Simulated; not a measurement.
C3H11MoN3O (SMILES C[N]=[Mo]([NH2])(=[O])[N](C)C)

Input

```
crystal:
  periodic: [false, false, false]
  atoms:
    - {symbol: C, position_ang: [-1.964145, -1.713235, -1.703485]}
    - {symbol: N, position_ang: [-1.039853, -1.240565, -0.733072]}
    - {symbol: Mo, position_ang: [0.566976, -0.749711, -0.292809]}
    - {symbol: N, position_ang: [1.137529, -1.963094, 1.123873]}
    - {symbol: O, position_ang: [1.678248, -0.782576, -1.571670]}
    - {symbol: N, position_ang: [0.402264, 1.063086, 0.365242]}
    - {symbol: C, position_ang: [-0.793098, 1.740261, 0.797386]}
    - {symbol: C, position_ang: [1.596541, 1.859773, 0.523878]}
    - {symbol: H, position_ang: [-2.794353, -1.005282, -1.805952]}
    - {symbol: H, position_ang: [-1.502428, -1.850665, -2.687518]}
    - {symbol: H, position_ang: [-2.389490, -2.670460, -1.381963]}
    - {symbol: H, position_ang: [0.530361, -2.582392, 1.635051]}
    - {symbol: H, position_ang: [2.106586, -2.131098, 1.347319]}
    - {symbol: H, position_ang: [-0.751338, 1.973123, 1.870786]}
    - {symbol: H, position_ang: [-1.668326, 1.118066, 0.616750]}
    - {symbol: H, position_ang: [-0.919343, 2.690207, 0.258868]}
    - {symbol: H, position_ang: [1.503618, 2.812458, -0.015061]}
    - {symbol: H, position_ang: [1.786851, 2.087289, 1.581913]}
    - {symbol: H, position_ang: [2.471499, 1.340417, 0.126864]}
basis:
  gaussian: {orbitals: def2-TZVPP}
hamiltonian: {xc: pbe0, dispersion: d4}
output: {orbitals: {seedname: orbitals}}
```

Run with:

```sh
dft run in.yaml --threads 4 --pin off --events-out ev --progress --plain --max-ram 66560MiB --backend cuda --devices 0, --max-vram 37GiB
```

Geometry: PBE0-D4/def2-TZVP; core potentials replace the inner electrons of Mo.

Method: RKS PBE0-D4/def2-TZVPP.

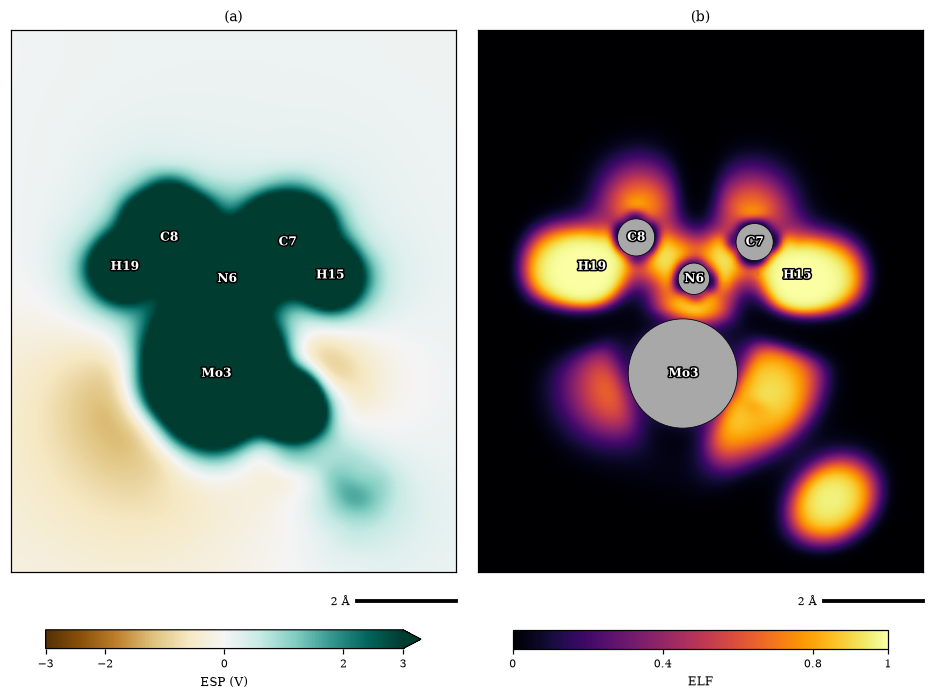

Figure 1. (a) electrostatic potential; (b) ELF on the plane of atoms Mo3, N6 and C7. Grey discs cover the atomic cores in the ELF map.

Question: Read the bonding off the picture.

Answer: The plane passes through Mo, N, C and H nuclei.
C–N (1.44 Å): the ELF peaks at about 0.90 between the atoms (a shared electron pair).
Mo–N (1.94 Å): the ELF peaks at about 0.85 in the valence shell of N, 0.6 Å from its nucleus, and is about 0.35 at the midpoint.
C–H (1.09 Å): the ELF climbs to about 1 towards the hydrogen, as it does in any bond to H; an ordinary covalent bond to hydrogen.
In this plane, outside the dense part of the molecule, the potential is most negative (−1.3 V) near O5, which lies off the plane.

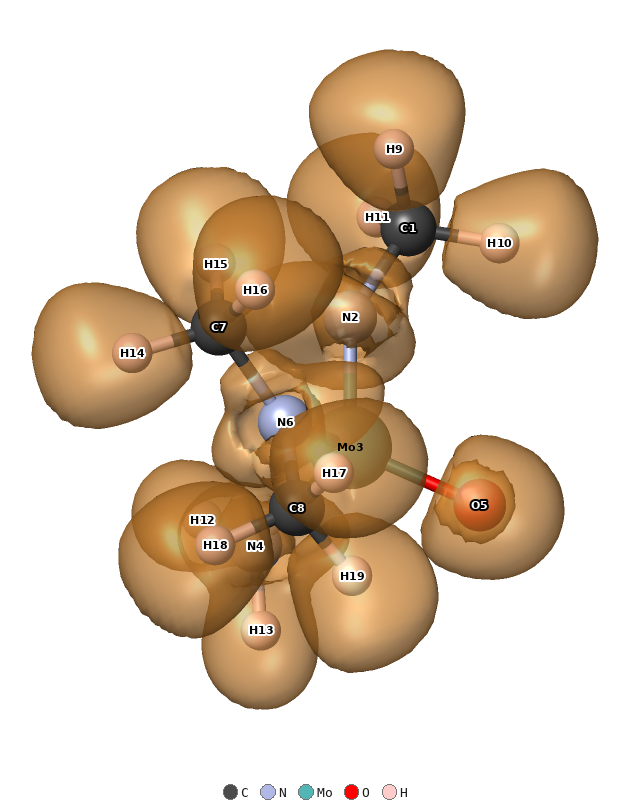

Figure 2. Isosurface of the ELF at 0.75 (orange), seen at an oblique angle. Core shells and regions of very low density are left out.

Question: Identify the bonds, lone pairs and shells in this picture.

Answer: The surface consists of nine regions around hydrogen nuclei, two regions on N in which the atom's valence shell and bonds are merged, one region wrapped around O (its valence shell) and one joined region spread over several atoms (H, N), in which their bonds and any lone pairs are merged.


C–N (1.42 Å): the ELF peaks at about 0.90 between the atoms; a shared electron pair. Mo–O (1.69 Å): the ELF peaks at about 0.80 in the valence shell of O, 0.5 Å from its nucleus, and drops to about 0.40 between the two atoms.

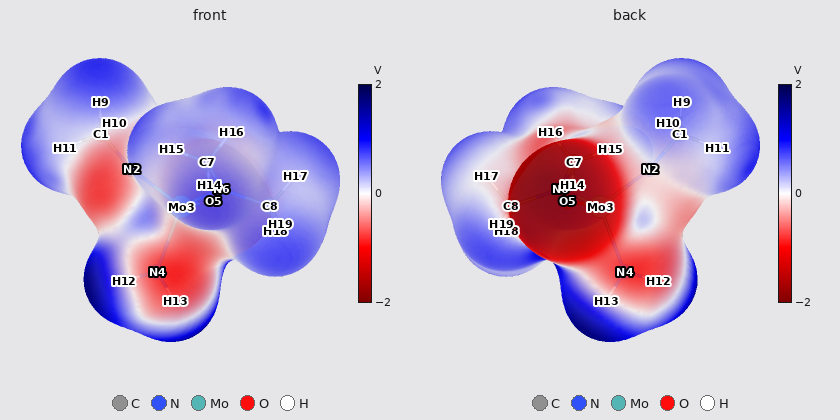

Figure 3. The electrostatic potential painted on the density surface at 0.002 e/bohr³, seen from the front and from behind; red is negative and blue positive.

Question: Describe the electrostatic potential map.

Answer: The most negative region (about −1.9 V) lies over O5, the most positive (about +1.7 V) over H12 and H13. O5 is a likely acceptor of a hydrogen bond.

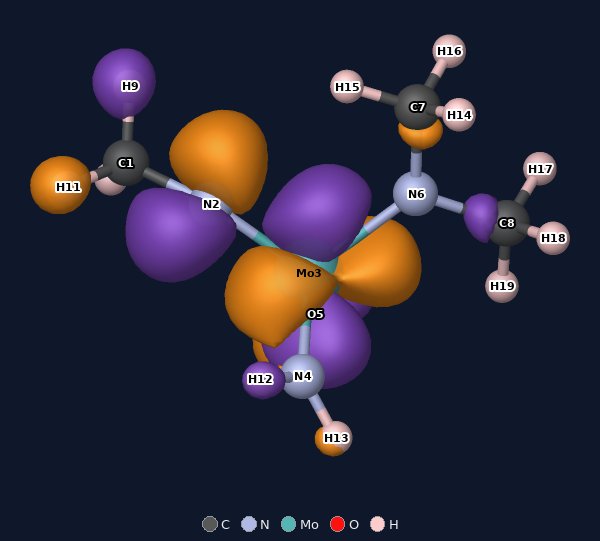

Figure 4. One frontier orbital at ±0.1 Å⁻³ᐟ² (orange and purple are the two phases), seen across its widest extent.

Question: Which orbital is it: HOMO or LUMO?

Answer: The LUMO, at −0.91 eV. Its weight (Hirshfeld) is mainly on Mo3 (about 50 %), N2 (about 20 %) and O5 (about 10 %).

Timing: the PBE0-D4/def2-TZVPP single point behind this (19 atoms in its input) needed 5.5 s on one NVIDIA H100 GPU, with 4 threads of AMD EPYC 7R13. The host and GPU were shared, so the time is rough. The program was a development build.
